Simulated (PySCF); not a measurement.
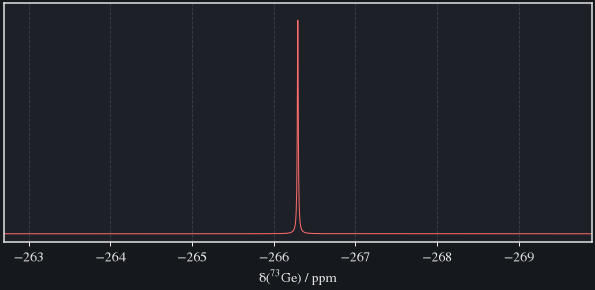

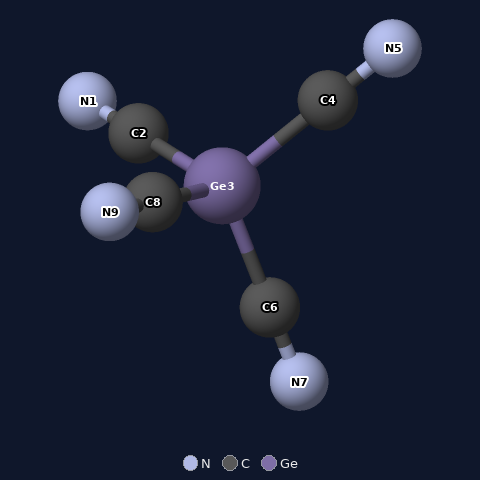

Spectrum and numbered structure of C₄GeN₄, SMILES N#[C][Ge]([C]#N)([C]#N)[C]#N, singlet. GIAO shifts, PBE0/pcSseg-1 (IEF-PCM cyclohexane) with PySCF 2.14.0, at a PBE0-D3(BJ)/def2-SVP geometry (no frequency check), against GeMe₄ for ⁷³Ge computed at the same level. fully decoupled, line heights follow the number of nuclei, widths are arbitrary (no quadrupolar broadening); values of one conformer, averaged over methyl-type rotors and exact or near symmetry.

Where does the ⁷³Ge line lie?

Answer. At −266.3 ppm (Ge3).

Known limits of this run: relativity, spin-orbit coupling included, is left out, which matters for Ge nuclei and their neighbours.

The PBE0/pcSseg-1 NMR shielding run behind this (9 atoms in its input) took 22 s of wall time on one thread of Arm Neoverse V1, with a peak memory of 0.86 GiB. The host was shared, so the time is rough.
